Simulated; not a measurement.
# GeNH2 (quartet): trial inputs and their diagnosis at distance Ge1–N2 = 2.629 Å

2 inputs are run for GeNH2 (quartet) as typed; the log has to tell whether the result can be used and what must change.

Computed with an electronic-structure code, Gaussian basis. Level: the settings change from run to run.

### Step 1. The geometry

The geometry derives from a PBE0/def2-TZVP stationary point (not a proven minimum). One bond is set to the value named and the two fragments are kept rigid. No spin-orbit coupling is included. The filled d shell of Ge counts as core when cores are frozen.

4 atoms, charge 0, spin multiplicity 4.

Atoms are counted from 1 here; the program's logs count them from 0.

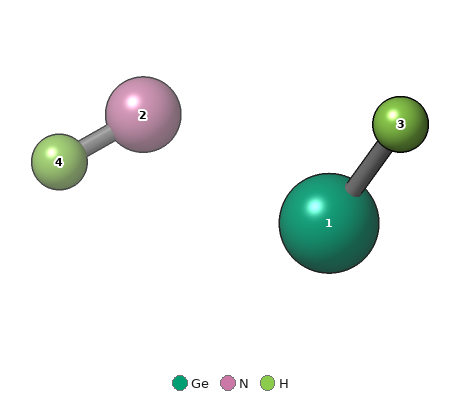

The geometry (germanium teal, nitrogen pink, hydrogen green); atoms are numbered from 1 in the order of the file.

### Step 2. Try 1

in.yaml

```yaml
crystal:
  periodic: [false, false, false]
  atoms:
    - {symbol: Ge, position_ang: [0.007190, 0.057841, 0.439311]}
    - {symbol: N, position_ang: [-0.097225, -0.236458, -2.171077]}
    - {symbol: H, position_ang: [0.289127, -1.304862, 1.139357]}
    - {symbol: H, position_ang: [0.543801, 0.422321, -2.629459]}
basis:
  gaussian: {orbitals: cc-pVDZ}
magnetization: {spin_polarized: false, initial_magnetization: 3}
correlation: {active_space: {window: {electrons: 5, orbitals: 5}, states: [{multiplicity: 4, weights: [1, 1]}], root: 5}}
accuracy: high
```

Command:

```
> dft run in.yaml --threads 1 --pin off --events-out ev --progress --plain --max-ram 2393MiB
```

The program printed:

```text
Error: the active space averages no state 5, counted from zero
```

Run time: 0.03 s. Hardware: 1 thread of Arm Neoverse V1, shared host.

What is wrong: The run was refused. The root asked for lies beyond the states averaged. Fix: average more states or name a lower root.

### Step 3. Try 2

in.yaml

```yaml
crystal:
  periodic: [false, false, false]
  atoms:
    - {symbol: Ge, position_ang: [0.007190, 0.057841, 0.439311]}
    - {symbol: N, position_ang: [-0.097225, -0.236458, -2.171077]}
    - {symbol: H, position_ang: [0.289127, -1.304862, 1.139357]}
    - {symbol: H, position_ang: [0.543801, 0.422321, -2.629459]}
basis:
  gaussian: {orbitals: cc-pVTZ-DK}
magnetization: {spin_polarized: false, initial_magnetization: 3}
correlation: {method: fic_mrcisd_q, electrons: outside_noble_gas, active_space: {window: {electrons: 5, orbitals: 5}, states: [{multiplicity: 5, weights: [-1, 1]}]}}
accuracy: high
```

Launched as before.

The program printed:

```text
Error: set 0 asks for 2 states and needs as many positive weights; it has [-1.0, 1.0]
```

Wall time 0.03 s (1 thread of Arm Neoverse V1, shared host).

**Diagnosis.** The run was refused. The states' weights or spin are impossible. Fix: give positive weights and a multiplicity that fits.

### Step 4. Summary

| try | level | ended | cause | time |
| --- | --- | --- | --- | --- |
| 1 | CASSCF(5,5)/cc-pVDZ | refused | the root asked for lies beyond the states averaged | 0.03 s |
| 2 | MRCISD+Q(5,5)/cc-pVTZ-DK | refused | the states' weights or spin are impossible | 0.03 s |

2 refused.
